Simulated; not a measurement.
**Single-point calculation of C2H5AlF (charge −1)**

System: C2H5AlF, charge −1.
Method: BLYP/def2-SVP, RKS.

The geometry was optimised with PBE0/def2-SVP.

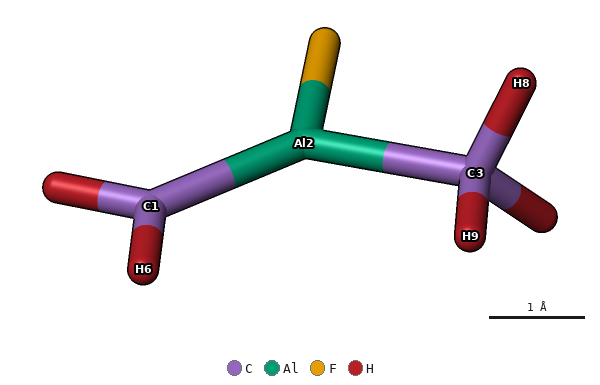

Fig. 1: The structure as given in the input (stick view, seen at a tilt; atoms are numbered from 1 in the order of the input). Sticks mark near contacts. Bond lengths as drawn: Al–C 1.83 to 2.00 Å, Al–F 1.72 Å and C–H 1.10 to 1.11 Å.

Input:
```yaml
crystal:
  periodic: [false, false, false]
  atoms:
    - {symbol: C, position_ang: [-0.692366, 1.595767, -0.832077]}
    - {symbol: Al, position_ang: [-0.150906, -0.135982, -0.628921]}
    - {symbol: C, position_ang: [0.602091, -1.000618, 1.015266]}
    - {symbol: F, position_ang: [-0.203944, -1.332776, -1.861903]}
    - {symbol: H, position_ang: [-1.101387, 2.044726, -1.750560]}
    - {symbol: H, position_ang: [-0.634567, 2.326431, -0.008109]}
    - {symbol: H, position_ang: [-0.016961, -1.852516, 1.351578]}
    - {symbol: H, position_ang: [1.617152, -1.402060, 0.840354]}
    - {symbol: H, position_ang: [0.669589, -0.289372, 1.857072]}
basis:
  gaussian:
    orbitals: def2-SVP
total_charge: -1
hamiltonian:
  xc: {name: BLYP}
magnetization:
  spin_polarized: false
```

Launch command:
```bash
dft run molecule.yaml --threads 1 --pin off --max-ram 3480MiB --events-out events.jsonl --progress --plain --runs-dir runs
```

The program's output:
```
Functional definition: BLYP
  name "BLYP"
  parameter beta = 0.0042
  parameter a = 0.04918
  parameter b = 0.132
  parameter c = 0.2533
  parameter d = 0.349
  exchange = b88_x(beta = beta)
  correlation = lyp_c(a = a, b = b, c = c, d = d)
947 factors; their error is unknown
mean field evaluation 1: about -11449.1586 eV, gradient 7.2e1 eV
mean field evaluation 2: about -11394.5049 eV, gradient 1.2e2 eV
mean field evaluation 4: about -11462.6769 eV, gradient 2.1e1 eV
mean field evaluation 8: about -11463.6375 eV, gradient 1.2e-1 eV
mean field evaluation 16: about -11463.5894 eV, gradient 5.2e-5 eV
mean field -11463.58938476 eV, -421.2791395900 hartree, gradient 5.5e-5 eV, S^2 0.000000; 0 other end points of the search recorded, 0 dependent functions left out
reference -11463.58971120 eV, -421.2791515864 hartree; 20, 20 occupied and 65, 65 virtual orbitals, 947 factors
Total energy: -11463.58971120 eV, -421.2791515864 hartree
```

Summary:

```tsv
quantity	value
outcome	converged
total energy	−421.279152 hartree
basis functions	85
SCF solution under orbital rotations	stable
hardware	1 thread of Arm Neoverse V1, 24 GiB of memory available, shared host
wall time	1.8 s
peak memory	0.1 GiB
```
